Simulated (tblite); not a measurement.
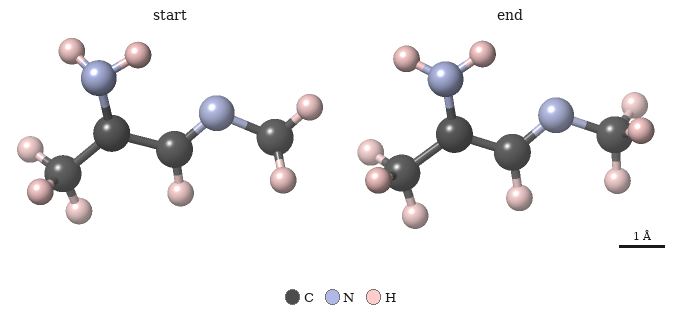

The structure of C4H9N2 (multiplicity 2) before (left) and after (right) a relaxation, at one scale.

A ball-and-stick model, seen at a tilt.

The calculation used tblite 0.8.0, GFN2-xTB geometry optimisation, gas phase. 

Question: Summarise the run.

Answer: The atom that moves furthest after the best rigid fit is an H atom (0.95 Å). Largest moves by element: H 0.95 Å, N 0.33 Å, C 0.11 Å. Some distances before and after: C–N 1.480 → 1.370 Å, C–C 1.495 → 1.392 Å, C–N 1.474 → 1.422 Å, C–N 1.279 → 1.304 Å. Among the angles between lasting bonds that change: H–N–H 105.8° → 117.7°, C–N–H 111.1° → 118.9°, C–N–C 112.6° → 119.1°. Groups turn about C–N by about 55°. After 96 geometry steps the energy has fallen by 13.9 kcal/mol. Cost: 0.44 s on 1 thread of Arm Neoverse V1 (shared host).
